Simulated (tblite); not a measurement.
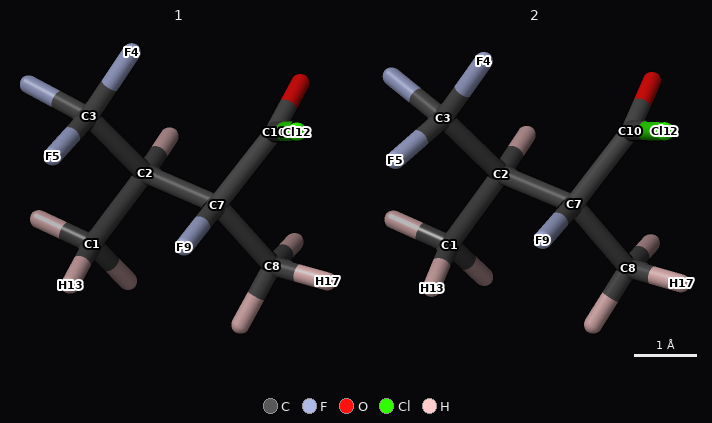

Two geometries of C₆H₇ClF₄O, drawn at one scale. One is the start of a relaxation, the other its converged end. A stick model, seen at a tilt.

Method: GFN2-xTB geometry optimisation, gas phase (tblite). 

Question: Which one is relaxed?

Answer: Structure 2 is the relaxed one. Over 71 geometry steps the energy falls by 3.77 kcal/mol. The atom that moves furthest after the best rigid fit is an F atom (0.28 Å). By element the largest moves are F 0.28 Å, Cl 0.23 Å, H 0.10 Å, O 0.09 Å, C 0.08 Å. Some distances before and after: C–O 1.225 → 1.188 Å, C–H 1.118 → 1.095 Å, C–F 1.358 → 1.341 Å, C–H 1.101 → 1.088 Å. Among the angles between lasting bonds that change: C–C–H 107.1° → 110.8°, O–C–Cl 125.4° → 122.3°, F–C–C 113.5° → 110.5°.

Cost: the GFN2-xTB geometry optimisation behind this (19 atoms in its input) needed 1.1 s on one thread of Intel Xeon Platinum 8259CL, with a peak memory of 0.18 GiB. The host was shared with other jobs, which can slow a run.
